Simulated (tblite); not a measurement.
**Geometry relaxation, with input and output: C6H12OSi2 (part 1 of 4)**

The run: geometry relaxation of C6H12OSi2, SMILES CCC1=C(CC=O)[SiH2][SiH2]1. Method and program: GFN2-xTB geometry optimisation, gas phase (tblite 0.8.0).

It belongs to a series of runs on one base structure; here: C replaced by Si.

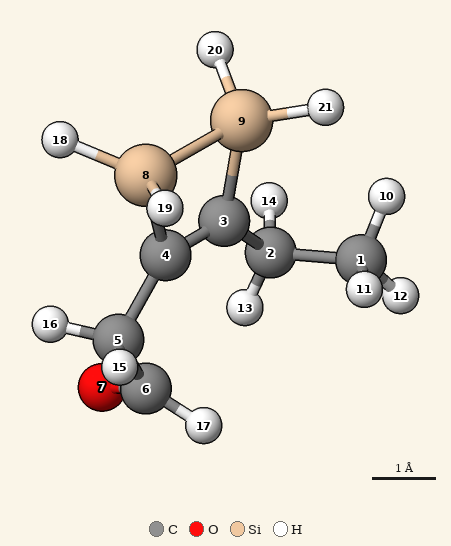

**Figure 1.** The starting structure (ball-and-stick view, seen at a tilt; atoms are numbered from 1 in the order of the input). Bond lengths as drawn: C–C 1.28 to 1.55 Å, C–H 1.05 to 1.13 Å, C–O 1.25 Å, C–Si 1.81 to 1.83 Å, H–Si 1.48 to 1.49 Å and Si–Si 2.12 Å.

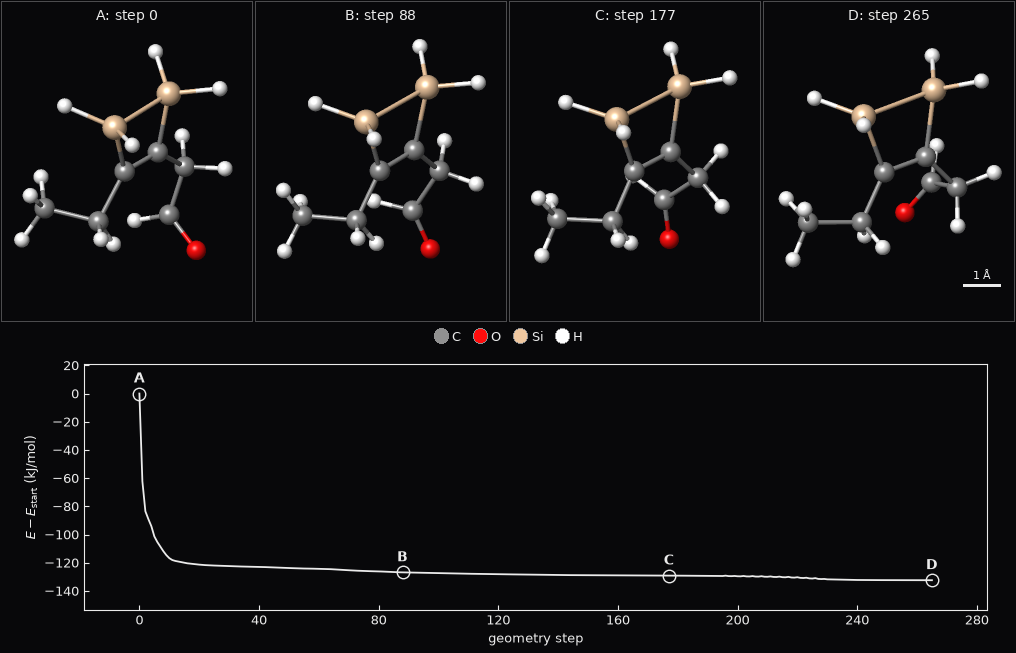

**Figure 2.** Frames of the relaxation (ball-and-stick view, seen at an oblique angle) above the curves, on which the letters mark them (steps are counted from 0).

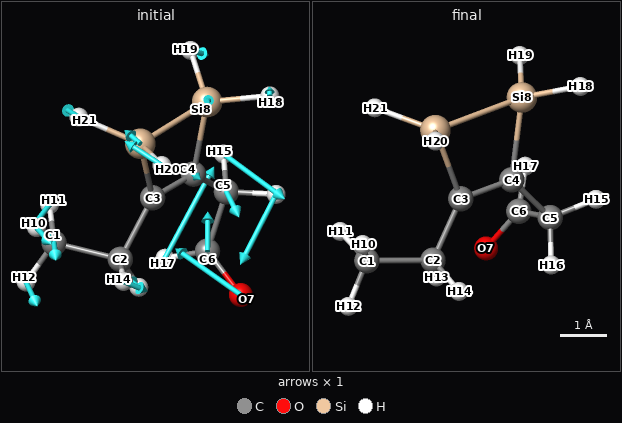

**Figure 3.** Before (left) and after (right) the relaxation, at one scale (ball-and-stick view, seen at an oblique angle). The teal arrows give the displacements, at true length. After 265 geometry steps the energy has fallen by 132.4 kJ/mol. Largest force component: 5.1 eV/Å at the start, 0.009 eV/Å at the end. H17 moves most after the best rigid fit: 2.33 Å. By element the largest moves are H 2.33 Å, O 2.16 Å, C 0.98 Å, Si 0.58 Å. Among the contacts that change: Si8–Si9 2.124 → 2.331 Å, C3–Si9 1.805 → 1.910 Å, C4–Si8 1.831 → 1.902 Å, C3–C4 1.283 → 1.349 Å. Among the angles that change: C3–C4–C5 136.1° → 125.3°, C6–C5–H15 119.3° → 110.8°, C5–C6–H17 121.5° → 113.2°. (Atoms are counted from 1 in the order of the input.)

The input that produced these results follows, with the program's output.

Input file
```
{"job": {"kind": "relax", "xc": "GFN2-xTB", "basis": "xTB"}, "charge": 0, "multiplicity": 1}
C      2.384700    -0.630500     0.053400
C      1.212300    -0.542900    -0.907900
C      0.233600     0.427700    -0.223300
C     -0.962800     0.234400     0.198300
C     -1.931600    -0.968100     0.293300
C     -1.331200    -2.126500    -0.310300
O     -1.651600    -2.404400    -1.485900
Si    -1.393600     1.897200     0.833000
Si     0.578800     2.170900     0.093800
H      2.953100     0.308000    -0.037600
H      2.016100    -0.716100     1.119200
H      3.078800    -1.462500    -0.177500
H      0.772300    -1.464200    -1.149400
H      1.597500    -0.028200    -1.828000
H     -2.315900    -1.035400     1.314300
H     -2.838300    -0.696600    -0.320000
H     -0.607900    -2.749400     0.234900
H     -2.527400     2.530700     0.107700
H     -1.642300     1.846200     2.295800
H      0.684700     2.975500    -1.144700
H      1.681700     2.451100     1.040600
```

The first line tells a small driver script what to run in tblite; the rest is the geometry in Å.

Launch command:
```bash
OMP_NUM_THREADS=1 python <driver script> task.json out
```

What the program printed
```
step      E/eV     max force
  0    -717.14465    5.934
  1    -717.79045    4.026
  2    -718.01012    2.034
  3    -718.06746    1.337
  4    -718.11967    0.679
  5    -718.19486    0.608
  6    -718.23610    0.652
  7    -718.27027    0.400
  8    -718.30316    0.316
  9    -718.33210    0.459
 10    -718.35454    0.438
 11    -718.36832    0.257
 12    -718.37501    0.198
 13    -718.37954    0.173
 14    -718.38434    0.212
 15    -718.38882    0.199
 16    -718.39240    0.126
 17    -718.39504    0.129
 18    -718.39741    0.116
 19    -718.39984    0.112
 20    -718.40214    0.121
 21    -718.40410    0.098
 22    -718.40570    0.080
 23    -718.40700    0.072
 24    -718.40800    0.078
 25    -718.40883    0.081
 26    -718.40971    0.073
 27    -718.41080    0.088
 28    -718.41197    0.076
 29    -718.41298    0.069
 30    -718.41372    0.064
 31    -718.41434    0.056
 32    -718.41492    0.049
 33    -718.41547    0.056
 34    -718.41594    0.050
 35    -718.41638    0.048
 36    -718.41683    0.045
 37    -718.41727    0.043
 38    -718.41771    0.050
 39    -718.41819    0.051
 40    -718.41877    0.055
 41    -718.41948    0.062
 42    -718.42025    0.061
 43    -718.42102    0.061
 44    -718.42181    0.058
 45    -718.42260    0.059
 46    -718.42334    0.058
 47    -718.42398    0.062
 48    -718.42469    0.059
 49    -718.42563    0.077
 50    -718.42680    0.085
 51    -718.42796    0.077
 52    -718.42884    0.070
 53    -718.42953    0.059
 54    -718.43021    0.061
 55    -718.43082    0.066
 56    -718.43097    0.100
 57    -718.43163    0.049
 58    -718.43193    0.037
 59    -718.43241    0.049
 60    -718.43274    0.057
 61    -718.43324    0.055
 62    -718.43374    0.066
 63    -718.43455    0.080
 64    -718.43560    0.118
 65    -718.43705    0.148
 66    -718.43879    0.144
 67    -718.44060    0.110
 68    -718.44210    0.069
 69    -718.44327    0.066
 70    -718.44350    0.279
 71    -718.44483    0.071
 72    -718.44561    0.062
 73    -718.44693    0.060
 74    -718.44787    0.123
 75    -718.44870    0.071
 76    -718.44946    0.051
 77    -718.45017    0.048
 78    -718.45067    0.060
 79    -718.45116    0.078
 80    -718.45182    0.076
 81    -718.45273    0.067
 82    -718.45378    0.077
 83    -718.45484    0.083
 84    -718.45582    0.108
 85    -718.45653    0.212
 86    -718.45763    0.078
 87    -718.45852    0.046
 88    -718.45901    0.038
 89    -718.45927    0.040
 90    -718.45964    0.048
 91    -718.46015    0.060
 92    -718.46092    0.066
 93    -718.46178    0.069
 94    -718.46259    0.082
 95    -718.46321    0.068
 96    -718.46371    0.052
 97    -718.46416    0.039
 98    -718.46459    0.042
 99    -718.46491    0.045
100    -718.46523    0.047
101    -718.46560    0.043
102    -718.46608    0.050
103    -718.46665    0.053
104    -718.46717    0.057
105    -718.46760    0.052
106    -718.46801    0.050
107    -718.46845    0.048
108    -718.46889    0.037
109    -718.46917    0.043
110    -718.46934    0.050
111    -718.46948    0.028
112    -718.46970    0.030
113    -718.46998    0.045
114    -718.47039    0.053
115    -718.47080    0.038
116    -718.47114    0.037
117    -718.47142    0.038
118    -718.47177    0.039
119    -718.47218    0.041
120    -718.47251    0.058
121    -718.47286    0.041
122    -718.47318    0.032
123    -718.47351    0.036
124    -718.47377    0.033
125    -718.47402    0.031
126    -718.47419    0.028
127    -718.47438    0.032
128    -718.47463    0.047
129    -718.47496    0.045
130    -718.47531    0.037
131    -718.47560    0.036
132    -718.47591    0.033
133    -718.47625    0.037
134    -718.47661    0.039
135    -718.47690    0.035
136    -718.47720    0.035
137    -718.47755    0.036
138    -718.47793    0.047
139    -718.47828    0.039
140    -718.47858    0.035
141    -718.47879    0.043
142    -718.47899    0.041
143    -718.47914    0.041
144    -718.47928    0.036
145    -718.47941    0.029
146    -718.47954    0.022
147    -718.47969    0.024
148    -718.47987    0.029
149    -718.48007    0.029
150    -718.48028    0.039
151    -718.48050    0.040
152    -718.48072    0.035
153    -718.48089    0.047
154    -718.48106    0.038
155    -718.48121    0.028
156    -718.48139    0.025
157    -718.48147    0.028
158    -718.48156    0.017
159    -718.48159    0.016
160    -718.48163    0.012
161    -718.48167    0.012
162    -718.48170    0.013
163    -718.48173    0.014
164    -718.48175    0.014
165    -718.48179    0.012
166    -718.48182    0.014
167    -718.48187    0.014
168    -718.48192    0.014
169    -718.48197    0.014
170    -718.48202    0.015
171    -718.48209    0.017
172    -718.48217    0.022
173    -718.48227    0.022
174    -718.48239    0.022
175    -718.48255    0.027
176    -718.48270    0.036
177    -718.48286    0.027
178    -718.48297    0.040
179    -718.48310    0.023
180    -718.48320    0.022
181    -718.48333    0.025
182    -718.48342    0.022
183    -718.48353    0.038
184    -718.48361    0.029
185    -718.48370    0.065
186    -718.48380    0.055
187    -718.48395    0.036
188    -718.48405    0.047
189    -718.48421    0.034
190    -718.48427    0.127
191    -718.48464    0.043
192    -718.48495    0.046
193    -718.48464    0.290
194    -718.48552    0.033
195    -718.48584    0.068
196    -718.48317    0.603
197    -718.48646    0.065
198    -718.48686    0.080
199    -718.48541    0.468
200    -718.48771    0.061
201    -718.48820    0.077
202    -718.48552    0.523
203    -718.48883    0.056
204    -718.48921    0.077
205    -718.48628    0.456
206    -718.48984    0.082
207    -718.49024    0.083
208    -718.48718    0.594
209    -718.49100    0.055
210    -718.49148    0.080
211    -718.48887    0.582
212    -718.49251    0.079
213    -718.49312    0.098
214    -718.49030    0.585
215    -718.49446    0.097
216    -718.49521    0.089
217    -718.49205    0.724
218    -718.49674    0.055
219    -718.49759    0.080
220    -718.49467    0.730
221    -718.49952    0.075
222    -718.50058    0.087
223    -718.49838    0.796
224    -718.50317    0.069
225    -718.50446    0.084
226    -718.50130    0.893
227    -718.50720    0.050
228    -718.50832    0.084
229    -718.50739    0.426
230    -718.51028    0.147
231    -718.51081    0.053
232    -718.51161    0.129
233    -718.51212    0.084
234    -718.51292    0.049
235    -718.51331    0.033
236    -718.51378    0.057
237    -718.51417    0.093
238    -718.51439    0.086
239    -718.51470    0.064
240    -718.51499    0.050
241    -718.51521    0.034
242    -718.51541    0.026
243    -718.51557    0.020
244    -718.51569    0.038
245    -718.51574    0.036
246    -718.51582    0.019
247    -718.51590    0.016
248    -718.51600    0.012
249    -718.51608    0.015
250    -718.51615    0.015
251    -718.51619    0.014
252    -718.51624    0.010
253    -718.51630    0.011
254    -718.51634    0.013
255    -718.51638    0.014
256    -718.51641    0.015
257    -718.51646    0.014
258    -718.51651    0.017
259    -718.51656    0.015
260    -718.51660    0.012
261    -718.51664    0.016
262    -718.51667    0.020
263    -718.51669    0.018
264    -718.51671    0.016
265    -718.51673    0.010
```

Trajectory as extended XYZ (Å, eV, eV/Å), 39 of the 266 frames kept, from step=0 to step=265
```
21
Properties=species:S:1:pos:R:3:forces:R:3 step=0 energy=-717.14465
C     2.3847   -0.6305    0.0534    0.5390  -0.2050   0.8250
C     1.2123   -0.5429   -0.9079    0.3060   2.4700   0.3600
C     0.2336    0.4277   -0.2233    3.7680  -3.0830  -2.9340
C    -0.9628    0.2344    0.1983   -3.8960  -2.2380   1.2870
C    -1.9316   -0.9681    0.2933   -0.6970   1.9930  -0.0220
C    -1.3312   -2.1265   -0.3103   -0.9500  -1.5490  -3.2830
O    -1.6516   -2.4044   -1.4859    1.0880   0.0240   2.3500
Si   -1.3936    1.8972    0.8330   -5.1370   1.5330   2.5450
Si    0.5788    2.1709    0.0938    4.5820   3.4360  -1.0630
H     2.9531    0.3080   -0.0376   -0.1070  -0.3750   0.2710
H     2.0161   -0.7161    1.1192    0.5130  -0.0970  -1.1120
H     3.0788   -1.4625   -0.1775   -0.4900   0.3820   0.1930
H     0.7723   -1.4642   -1.1494   -0.4750  -1.1330  -0.2740
H     1.5975   -0.0282   -1.8280   -0.5110  -0.5940   0.4590
H    -2.3159   -1.0354    1.3143    0.5180  -0.2200   0.0890
H    -2.8383   -0.6966   -0.3200    0.7710  -0.0880   0.3180
H    -0.6079   -2.7494    0.2349    0.0140   0.1100   0.0640
H    -2.5274    2.5307    0.1077    0.1260  -0.2270   0.3330
H    -1.6423    1.8462    2.2958   -0.1690   0.0480  -0.2850
H     0.6847    2.9755   -1.1447    0.2660  -0.1480   0.1970
H     1.6817    2.4511    1.0406   -0.0610  -0.0390  -0.3180
21
Properties=species:S:1:pos:R:3:forces:R:3 step=7 energy=-718.27027
C     2.4104   -0.6253    0.0508   -0.0180  -0.0520   0.1200
C     1.2142   -0.5235   -0.9000   -0.0110   0.0540  -0.0520
C     0.2233    0.4138   -0.2941   -0.1020   0.1340   0.3630
C    -1.0053    0.2445    0.2382    0.1840   0.1140  -0.2870
C    -1.9473   -0.9377    0.2664    0.0430  -0.0350  -0.1630
C    -1.3800   -2.1646   -0.3713    0.2480   0.0960  -0.1470
O    -1.5976   -2.5228   -1.5010   -0.1680   0.0280   0.1770
Si   -1.5038    1.9707    0.9101    0.0420  -0.1460  -0.0510
Si    0.6324    2.2530    0.0765    0.0240   0.0410  -0.0460
H     2.9942    0.2933    0.0219    0.0070  -0.0740  -0.0610
H     2.0603   -0.7527    1.0693   -0.0850  -0.0610   0.1730
H     3.0565   -1.4686   -0.1739    0.0230   0.0110  -0.2090
H     0.8032   -1.5059   -1.1439   -0.0250   0.0330   0.2140
H     1.5634   -0.0884   -1.8372    0.0020   0.0240  -0.1520
H    -2.2324   -1.0977    1.3156    0.0750  -0.1370  -0.2500
H    -2.8318   -0.6560   -0.3134   -0.0780   0.0810   0.1230
H    -0.6467   -2.7120    0.2470    0.0000  -0.0880   0.2100
H    -2.6267    2.5414    0.1407   -0.0020  -0.0870   0.3270
H    -1.7332    1.8666    2.3635   -0.2070   0.1170  -0.1850
H     0.7787    3.0127   -1.1832    0.1990  -0.0590   0.2370
H     1.7592    2.4762    1.0175   -0.1520   0.0080  -0.3410
21
Properties=species:S:1:pos:R:3:forces:R:3 step=14 energy=-718.38434
C     2.4140   -0.6365    0.0568    0.0210  -0.0180  -0.0090
C     1.2164   -0.5092   -0.8826   -0.0970   0.0050  -0.0340
C     0.2409    0.4385   -0.2794   -0.1050   0.1490   0.1090
C    -1.0025    0.2684    0.2049    0.0540   0.0100  -0.0180
C    -1.9206   -0.9237    0.2174   -0.0390  -0.1140   0.0200
C    -1.3599   -2.1643   -0.3934    0.0570  -0.0390  -0.0430
O    -1.6100   -2.5848   -1.4912   -0.0390  -0.0180  -0.0030
Si   -1.5148    1.9678    0.9148   -0.0300   0.0040  -0.0300
Si    0.6172    2.2793    0.0707    0.1670   0.0810  -0.0370
H     3.0097    0.2707    0.0387    0.0220   0.0620   0.0090
H     2.0652   -0.7929    1.0746    0.0260  -0.0690   0.0510
H     3.0465   -1.4700   -0.2282    0.0620  -0.0740  -0.0450
H     0.7871   -1.4934   -1.0692   -0.1110  -0.0500   0.0440
H     1.5422   -0.1096   -1.8467    0.0520  -0.0020  -0.0110
H    -2.1705   -1.1513    1.2574   -0.0010   0.0870   0.0750
H    -2.8428   -0.6337   -0.2959    0.0400  -0.0320  -0.0790
H    -0.6653   -2.7075    0.2815    0.0260  -0.0220  -0.0270
H    -2.6916    2.5287    0.2470   -0.0760   0.0160   0.0080
H    -1.8360    1.9080    2.3470   -0.0020  -0.0080  -0.0030
H     0.8823    3.0327   -1.1627   -0.0020   0.0110   0.0200
H     1.7836    2.4999    0.9381   -0.0220   0.0210   0.0030
21
Properties=species:S:1:pos:R:3:forces:R:3 step=21 energy=-718.40410
C     2.4150   -0.6540    0.0542    0.0180  -0.0050  -0.0040
C     1.2017   -0.5042   -0.8655   -0.0030  -0.0260   0.0210
C     0.2442    0.4634   -0.2617    0.0000   0.0450  -0.0560
C    -1.0059    0.2832    0.1995    0.0940   0.0160  -0.0170
C    -1.9028   -0.9297    0.2116    0.0200   0.0260  -0.0140
C    -1.3433   -2.1785   -0.3969   -0.0330   0.0130   0.0630
O    -1.6308   -2.6041   -1.4848    0.0280  -0.0010   0.0600
Si   -1.5264    1.9841    0.8977   -0.0370   0.0190   0.0160
Si    0.6272    2.3064    0.0715    0.0120   0.0110  -0.0010
H     3.0017    0.2609    0.0446    0.0120   0.0250   0.0290
H     2.0931   -0.8405    1.0772    0.0000  -0.0470  -0.0090
H     3.0539   -1.4735   -0.2641   -0.0090  -0.0290  -0.0440
H     0.7296   -1.4755   -1.0264    0.0130  -0.0180  -0.0140
H     1.5407   -0.1285   -1.8380   -0.0730  -0.0250   0.0600
H    -2.1620   -1.1229    1.2593    0.0170  -0.0380  -0.0690
H    -2.8179   -0.6595   -0.3262    0.0170  -0.0070   0.0010
H    -0.6427   -2.7302    0.2669   -0.0150   0.0280  -0.0410
H    -2.7371    2.5298    0.2738   -0.0070   0.0100  -0.0460
H    -1.8498    1.9113    2.3304    0.0380  -0.0010   0.0190
H     0.9067    3.0554   -1.1642   -0.0260  -0.0130   0.0480
H     1.7959    2.5234    0.9407   -0.0650   0.0170  -0.0020
```

Cost: the GFN2-xTB geometry optimisation behind this (21 atoms in its input) took 4.6 s on one thread of Arm Neoverse N1, with a peak memory of 0.18 GiB. The host was shared, so the time is rough.
